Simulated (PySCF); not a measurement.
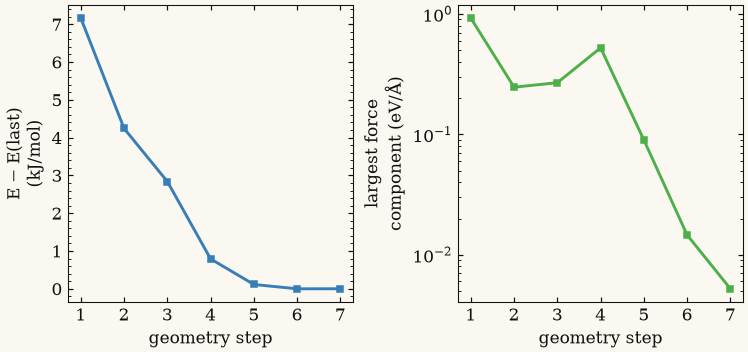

History of a geometry optimisation. The start has point group Cs, which is kept. A held symmetry can leave a saddle point.

The run: RhSF molecule, by RKS-based PBE0, Rh def2-TZVP with ECP28, S def2-TZVP, F def2-TZVP; non-relativistic Hamiltonian with scalar-relativistic core potentials; density fitting in PySCF 2.14.0.

> How did it end, and what did it gain?

The optimisation met its thresholds at geometry 7, counting the start as the first. The energy fell by about 7.2 kJ/mol from the first step to the last. The largest force component goes from about 0.92 eV/Å at the start to 5 × 10⁻³ eV/Å at the end.

Run time: the PySCF run behind this (3 atoms in its input) needed 9.1 s of wall time on 4 threads (processor not recorded).
